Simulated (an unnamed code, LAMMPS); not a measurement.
# An extra electron or hole in a frame of liquid Na2CO3 from 1140 K (108 atoms), part 2 of 3

Aim: add and remove one electron in a frame of liquid Na2CO3 from 1140 K (108 atoms), with atoms held and relaxed, and read trapping energy and localisation.

unnamed code; Kohn-Sham DFT, r2SCAN, PAW (set soft_2), plane waves.

The cell: 18 C, 54 O and 36 Na. The starting topology of bonds comes from the classical model. Only the Γ point is sampled, in a cell whose shortest periodic width is 12 Å. The liquid is relaxed first.

So far. Step 2 (Single point at the start): The r.m.s. force at the start is 2.6 eV/Å. Step 3 (Relaxation): The relaxation converged after 65 steps, 29.4 eV below its start, with a largest force component of 0.013 eV/Å.

**4. Single point at the relaxed geometry**

The electronic structure is read at the final geometry, in a run of its own.

input.yaml reads:

```yaml
crystal:
  lattice:
    - [11.71575, 0.0, 0.0]
    - [0.0, 11.71575, 0.0]
    - [0.0, 0.0, 11.71575]
  atoms:
    - { symbol: C, position: [0.30957, 0.05562, 0.64053] }
    - { symbol: O, position: [0.40955, 0.0912, 0.61168] }
    - { symbol: O, position: [0.29502, 0.94922, 0.66741] }
    - { symbol: O, position: [0.22312, 0.12351, 0.64308] }
    - { symbol: C, position: [0.51358, 0.87387, 0.30201] }
    - { symbol: O, position: [0.47643, 0.91213, 0.39843] }
    [... 96 atom lines left out ...]
    - { symbol: Na, position: [0.34451, 0.5788, 0.6684] }
    - { symbol: Na, position: [0.61032, 0.49216, 0.64798] }
    - { symbol: Na, position: [0.77229, 0.65224, 0.9353] }
    - { symbol: Na, position: [0.66947, 0.87892, 0.47306] }
    - { symbol: Na, position: [0.72028, 0.17657, 0.51332] }
    - { symbol: Na, position: [0.43169, 0.11794, 0.41529] }
kpoints:
  mp_grid: { grid: [1, 1, 1] }
hamiltonian:
  xc: r2scan
scf:
  occupations: { method: fixed }
output:
  forces: true
  stress: true
  populations: intrinsic
  dos:
    method: { smearing: { sigma: 0.08 } }
    de: 0.1
    projected: { site_lists: { C: [C], Na: [Na], O: [O] } }
  eigenvalues: true
  write_density: true
  write_potential: true
  volumetric_format: npy
```

Launch:

```bash
$ dft run input.yaml --threads 8 --pin off --max-ram 15872MiB --backend cpu --events-out ev --progress --plain --runs-dir out
```

Numbers of over 12 decimals in the logs are rounded to 6 here.

The log of the run:

```text
[...]
Crystal: 108 atoms, lattice volume = 1608.090 Å³
Basis set: ecut = 500 eV, 40747 PW (Γ), exchange–correlation on 360×360×360 points (64 copies of the dense FFT grid, shifted against one another)
Bands: 468, of which v1, the nominal top of the filled ones, is band 360 counted from 1 (359 counted from 0)
Symmetry: 1 space group operations
[...]
k-points: 1
[...]
SCF iter   1: F=—  HF=-88877.199688 eV  |F-HF|=—  |Δ(HF+E_count)|=         —  Δρ=9.79e-3  dr2=1.15e0  dr2_τ=8.86e0  ethr=1.77e-3  ⟨swp⟩=5.0  Hψ=1430  notcnv=0  defer=106
[...]
SCF iter  10: F=-88878.619966 eV  HF=-88878.619966 eV  |F-HF|=2.53e-8  |Δ(HF+E_count)|=   8.28e-8  Δρ=1.03e-6  dr2=1.90e-8  dr2_τ=2.06e-9  ethr=1.39e-11  ⟨swp⟩=9.0  Hψ=2847  notcnv=0
SCF 1 converged in 10 iterations: F = -88878.619966 eV  dr2 = 1.90e-8
[...]
WARN: The input density's exchange-correlation potential varies sharply where the density is thin. Do not read a vacuum level from v_tot or v_xc, or from such a field of the output density. On a cell that repeats whose density bears no net charge and no dipole along the vacuum's axis use v_es (v_loc + v_h of the components); [...]
SCF converged after 10 iterations
Free energy (F): -88878.619966 eV
[...]
Internal energy: -88878.619966 eV  (E = F + TS)
E sigma→0 (E₀):  -88878.619966 eV
Fermi energy:    1.618768 eV
[...]
--- Forces (eV/Å), atoms counted from 1 ---
  atom   1  C      0.01595843    -0.01475664    -0.00118832
  atom   2  O     -0.00218836     0.00669803     0.00029566
  atom   3  O     -0.00380384     0.00445820     0.00072661
  atom   4  O     -0.01044112     0.00506539     0.00130533
  atom   5  C      0.00036493     0.00522461     0.00314814
  atom   6  O      0.00203766    -0.00013998    -0.00336897
  atom   7  O     -0.00809784     0.00082814    -0.00037689
  atom   8  O      0.00068867     0.00071735    -0.00000008
  atom   9  C     -0.00419545    -0.00296279     0.01451085
  atom  10  O      0.00189184    -0.00217440    -0.00064332
  atom  11  O      0.00379450     0.00191195    -0.00701007
  atom  12  O      0.00564771    -0.00477395    -0.00685562
  atom  13  C      0.00092668     0.00597497     0.00088165
  atom  14  O      0.00382232     0.00294367    -0.00360452
[...]
atom 107  Na     0.00184491     0.00175700     0.00422100
  atom 108  Na    -0.00236311    -0.00110494     0.00527031
  max |Σ_I F_I| component: 3.06e-4 eV/Å
--- Stress (GPa, compression-positive) ---
       -0.972049       0.259301      -0.006089
        0.259301      -1.243250       0.409896
       -0.006089       0.409896      -1.136790
  P = ⅓ Tr σ = -1.1174 GPa (-11.174 kbar)
--- Band table (eV) ---
[...]
--- intrinsic populations: 108 sites ---
  site symbol       q [e]
     0      C      3.3262
     1      O      6.7458
     2      O      6.7716
[...]
107     Na      8.1874
  spilling = 0.000000 (of n_electrons = 720.000000)
```

Wall time 77 s (8 threads of Arm Neoverse N1, shared host); peak memory 4.8 GiB; 10 min of CPU time.

The program notes that the exchange-correlation potential is rough where the density is thin.

Read from the output:

```
free energy                                      : -88878.6200 eV
free energy per atom                             : -822.9502 eV/atom
SCF cycles                                       : 10
pressure                                         : -1.117 GPa
r.m.s. force component                           : 0.00388 eV/Å
longest force                                    : 0.02177 eV/Å
Fermi energy                                     : 1.619 eV
gap (highest filled to lowest empty level) : 3.811 eV
```

Intrinsic-atomic-orbital charges by element and coordination:

```csv
element,coordination,atoms,mean charge (e),spread,least,most
C,all,18,0.662,0.0096,0.645,0.679
Na,all,36,0.801,0.0098,0.778,0.817
Na,4,7,0.808,0.0076,0.797,0.817
Na,5,22,0.802,0.008,0.786,0.817
Na,6,6,0.795,0.0101,0.778,0.807
Na,7,1,0.782,0,0.782,0.782
O,all,54,-0.755,0.0164,-0.817,-0.721
O,3,4,-0.742,0.0122,-0.751,-0.721
O,4,27,-0.750,0.0118,-0.776,-0.727
O,5,23,-0.763,0.0181,-0.817,-0.733
```

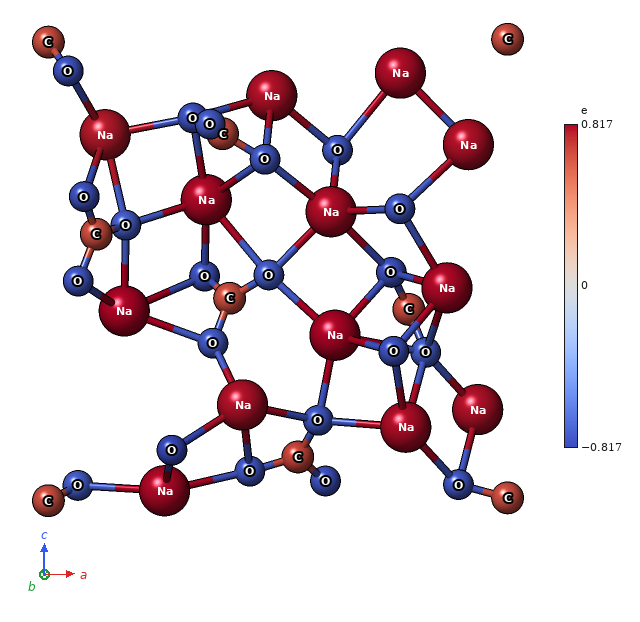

Atoms coloured by intrinsic-atomic-orbital charge. Drawn is a slice 4 Å thick, seen along the normal of the ac plane. Bonds to atoms that aren't drawn are left out.

States in the cell by windows of 1 eV, zero at the Fermi level; the larger projections on atomic orbitals stand beside the total:

```csv
from (eV),to (eV),total,O p,C p,O s
-14,-9,0.0,0.0,0.0,0.0
-9,-8,10.1,5.6,0.0,2.7
-8,-7,25.9,14.4,0.1,7.4
-7,-6,49.8,32.9,9.9,5.4
-6,-5,58.1,37.1,14.9,4.9
-5,-3,0.0,0.0,0.0,0.0
-3,-2,50.1,47.1,0.1,0.2
-2,-1,93.9,91.6,0.1,0.1
-1,0,34.2,33.8,0.0,0.0
0,1,1.8,1.8,0.0,0.0
1,3,0.0,0.0,0.0,0.0
3,4,2.0,0.0,0.0,0.4
4,5,3.0,0.1,0.1,0.3
```

The curve was stored every 0.100 eV, coarse against its broadening of 0.08 eV, so these counts are rough.

With fixed occupations the program's Fermi level is the highest filled level; weight inside the gap is the broadening of levels at its edges.

Between -26 and -14 eV lie 324 more states.

The stored curve holds about 648 of the 720 electrons; the rest, give or take the few that broadening carries across the Fermi level, lie in deeper levels below its range.

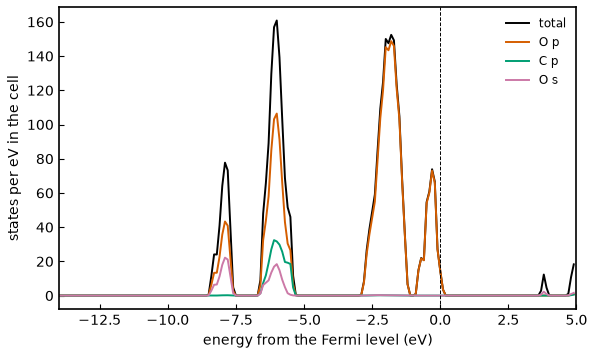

Total and projected density of states, with the broadening of the input.

The levels nearest the highest filled one (over half full), pooled over k-points and spins:

```csv
level less the highest filled one (eV),occupation
-0.25,2
-0.215,2
-0.207,2
-0.184,2
-0.123,2
0,2
3.81,0
4.84,0
4.96,0
5.03,0
5.11,0
5.27,0
```

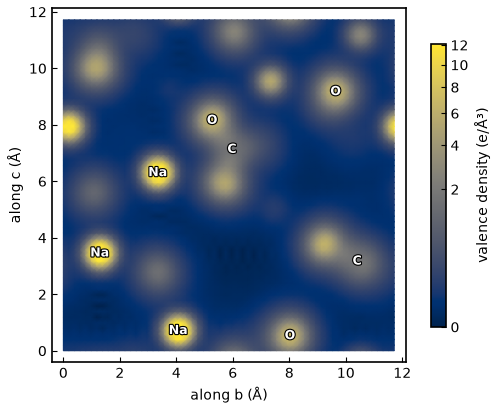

Valence density in the bc plane at fractional x = 0.080, with atoms of C and O and Na within 0.2 Å of it. It is the smooth field of the valence electrons, not physical close to the nuclei. The map starts off the cell's origin, so that atoms lie inside it. The colour scale is stretched toward low values.

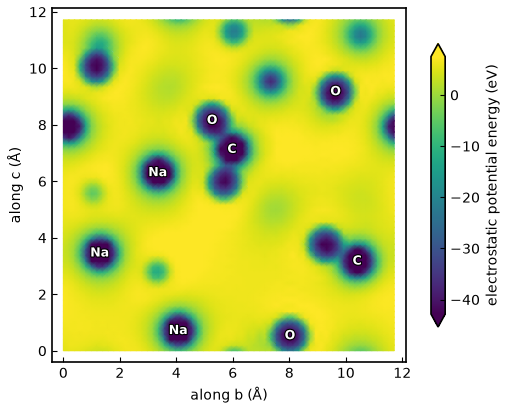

Electrostatic potential energy in the bc plane at fractional x = 0.080, with atoms of C and O and Na within 0.2 Å of it. With pseudopotentials it is smooth inside the atoms' cores, unlike the true potential. The map starts off the cell's origin, so that atoms lie inside it.

Between filled and empty levels lie 3.81 eV (at Γ alone); a semilocal functional tends to put such gaps too low. In a disordered cell it changes from sample to sample and from frame to frame. Mean intrinsic-atomic-orbital charges: C +0.66, Na +0.80, O -0.76 e.

**5. An extra electron, atoms held**

The electron count changes by one with the atoms held: a vertical process, on a uniform background, with spin and a narrow Fermi–Dirac smearing. Its energy against the neutral cell hangs on the program's zero of potential.

input.yaml reads:

```yaml
crystal:
  lattice:
    - [11.71575, 0.0, 0.0]
    - [0.0, 11.71575, 0.0]
    - [0.0, 0.0, 11.71575]
  atoms:
    [... the 108 atom lines of step 4 ...]
total_charge: -1
kpoints:
  mp_grid: { grid: [1, 1, 1] }
hamiltonian:
  xc: r2scan
scf:
  occupations: { method: fermi_dirac, width: 0.01 }
  lower_state_search: "off"
output:
  forces: true
  stress: true
  populations: true
  dos:
    method: { smearing: { sigma: 0.1 } }
    de: 0.1
    projected: { site_lists: { C: [C], Na: [Na], O: [O] } }
  eigenvalues: true
  write_density: true
  write_potential: true
  volumetric_format: npy
magnetization:
  spin_polarized: true
  initial_magnetization: 1
```

The log of the run:

```text
[...]
Crystal: 108 atoms, lattice volume = 1608.090 Å³
Basis set: ecut = 500 eV, 40747 PW (Γ), exchange–correlation on 360×360×360 points (64 copies of the dense FFT grid, shifted against one another)
Bands: 469, of which v1, the nominal top of the filled ones, is band 361 counted from 1 (360 counted from 0)
Symmetry: 1 space group operations
[...]
k-points: 1
[...]
Starting moments: Σ|m| = 1 μB on 108 of 108 sites
[...]
SCF iter   1: F=-88828.825483 eV  HF=-88913.737739 eV  |F-HF|=8.49e1  |Δ(HF+E_count)|=         —  Δρ=4.60e-2 (↑4.50e-2 ↓4.60e-2)  dr2=1.22e2  dr2_τ=1.92e0  dr2_m=8.94e-3  M=1.000 μB ∫|m|=1.006 μB  β_m=1.00  ethr=3.10e-3  ⟨swp⟩=6.0  Hψ=3526  notcnv=0  defer=2
[...]
spin=Collinear: Resta preconditioning applied to the charge; magnetization (m = ρ↑ − ρ↓) channel mixes plain (no charge-response kernel on spin).
SCF iter   2: F=-88857.762470 eV  HF=-88887.808775 eV  |F-HF|=3.00e1  |Δ(HF+E_count)|=         —  Δρ=2.91e-2 (↑2.91e-2 ↓2.91e-2)  dr2=5.20e1  dr2_τ=4.94e-1  dr2_m=1.26e-4  M=0.991 μB ∫|m|=1.015 μB  β_m=0.30  ethr=3.10e-3  ⟨swp⟩=2.0  Hψ=1824  notcnv=0  defer=202
[...]
SCF iter   9: F=-88873.291340 eV  HF=-88873.289809 eV  |F-HF|=1.53e-3  |Δ(HF+E_count)|=   1.13e-3  Δρ=1.38e-4 (↑1.26e-4 ↓1.38e-4)  dr2=6.40e-4  dr2_τ=1.44e-5  dr2_m=8.16e-5  M=0.990 μB ∫|m|=1.022 μB  β_m=1.20  ethr=2.41e-7  ⟨swp⟩=2.5  Hψ=1481  notcnv=0  defer=202
[...]
spin-set hold released at iteration 9 (site moments contracting): the magnetisation degrees of freedom join the quasi-Newton model from the next iteration; the mixer history was flushed
SCF iter  10: F=-88873.291668 eV  HF=-88873.291310 eV  |F-HF|=3.58e-4  |Δ(HF+E_count)|=   1.50e-3  Δρ=9.96e-5 (↑9.96e-5 ↓8.41e-5)  dr2=1.37e-3  dr2_τ=7.31e-6  dr2_m=7.44e-6  M=0.995 μB ∫|m|=1.032 μB  β_m=1.20  ethr=8.88e-8  ⟨swp⟩=3.0  Hψ=1447  notcnv=0  defer=202  κ⁻¹=1.0e0(r=1)
[...]
SCF iter  20: F=-88873.292857 eV  HF=-88873.292857 eV  |F-HF|=4.46e-8  |Δ(HF+E_count)|=   6.33e-8  Δρ=4.50e-7 (↑4.19e-7 ↓4.50e-7)  dr2=1.66e-8  dr2_τ=1.23e-10  dr2_m=2.64e-10  M=0.996 μB ∫|m|=1.035 μB  ethr=1.26e-11  ⟨swp⟩=7.0  Hψ=5912  notcnv=0
SCF 1 converged in 20 iterations: F = -88873.292857 eV  dr2 = 1.66e-8
[...]
this state was not tested for a lower state beside it, because the mixer in use, unlike msr1, does not test its closes by its own steps (another_mixer; see scf.mixing.algorithm and scf.lower_state_search)
SCF converged after 20 iterations
Magnetization: 0.9964 μB (360.9982 up, 360.0018 down)
Absolute magnetization: 1.0374 μB (∫|ρ↑−ρ↓|, with the PAW one-centre terms)
[...]
Per-site moments (μB) at R_I (Å): [(0.000167895, 0.531364), (0.000575862, 0.531476), (0.000542378, 0.535001), (0.000612754, 0.531364), (0.000179637, 0.528509), [...]
Free energy (F): -88873.292857 eV
[...]
Internal energy: -88873.292591 eV  (E = F + TS)
E sigma→0 (E₀):  -88873.292724 eV
Entropy (-TS):   -0.000266 eV (-0.002 meV/atom)
Fermi energy:    5.300548 eV
[...]
--- Forces (eV/Å), atoms counted from 1 ---
  atom   1  C     -0.02810741     0.03436441    -0.00060803
  atom   2  O      0.01358101    -0.00619537     0.01046835
  atom   3  O      0.01155814    -0.03361767    -0.00532677
  atom   4  O      0.03178282    -0.02122059     0.01095818
  atom   5  C      0.03886311    -0.00624712    -0.01372847
  atom   6  O     -0.00867134    -0.01457368     0.02985785
  atom   7  O     -0.00897508     0.00326666     0.00716514
  atom   8  O     -0.03840531    -0.01769967     0.01791964
  atom   9  C      0.00822752    -0.04204449    -0.09521141
  atom  10  O     -0.01079981     0.02846951     0.03476654
  atom  11  O     -0.02515707     0.00347939     0.04936593
  atom  12  O     -0.04971855     0.05253918     0.06531832
  atom  13  C      0.06579664     0.02862759     0.15386240
  atom  14  O     -0.01578186     0.04868105    -0.07305168
[...]
atom 107  Na     0.02888175     0.00410423    -0.03440386
  atom 108  Na    -0.00822857     0.03263953    -0.02506553
  max |Σ_I F_I| component: 2.90e-4 eV/Å
--- Stress (GPa, compression-positive) ---
       -1.089662       0.269520      -0.002594
        0.269520      -1.345926       0.371307
       -0.002594       0.371307      -1.269898
  P = ⅓ Tr σ = -1.2352 GPa (-12.352 kbar)
--- Band table (eV) ---
[...]
--- Löwdin populations: 108 sites ---
  site symbol       q [e]    m [muB]
     0      C      3.2870     0.0008
     1      O      6.6762     0.0019
     2      O      6.7067     0.0017
[...]
107     Na      8.2085     0.0183
  spilling = 0.006369 (of n_electrons = 721.000000)
```

Elapsed: 4.9 min, on 8 threads; peak memory 7.1 GiB.

The program notes that the stability of the SCF solution was not settled.

An extra electron, atoms held: the energy stands 5.33 eV above that of the reference, with a moment of 1.00 μB.

The levels nearest the highest filled one (over half full), pooled over k-points and spins:

```csv
level less the highest filled one (eV),occupation
-3.75,1
-3.72,1
-3.71,1
0,0.998
0.126,0.002
0.918,0
1.15,0
1.17,0
```

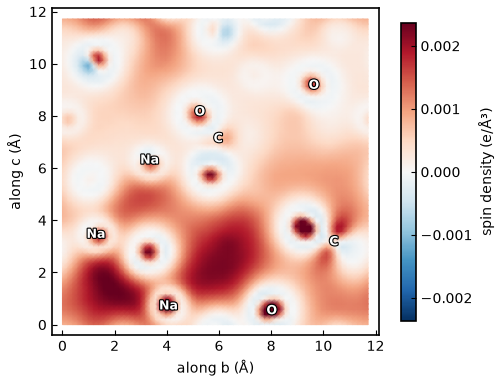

Spin density in the bc plane at fractional x = 0.080, with atoms of C and O and Na within 0.2 Å of it. The map starts off the cell's origin, so that atoms lie inside it.

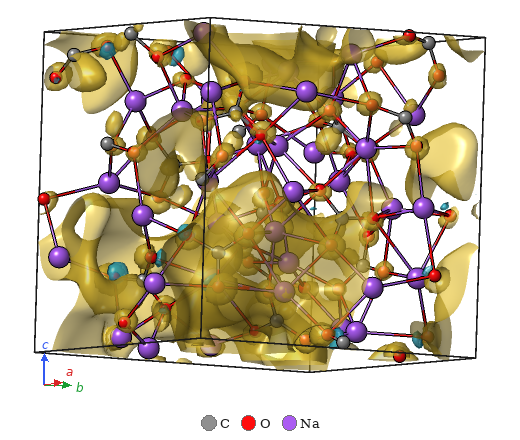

Surfaces of spin density = ±9.7e-4 e/Å³, which hold about 50 % of the integral of its size. The two colours are the two signs. Bonds to atoms that aren't drawn are left out.

(Continued in part 3 of 3.)

[Logs are printed without paths, hosts, clocks, repeated set-up lines and the standing remarks that a program may print on its own settings, such as how far it seeks lower states.]

[Hosts, paths, dates, database ids (printed as entryN), source tags and the programs' standing remarks are cut or masked in the printed files.]
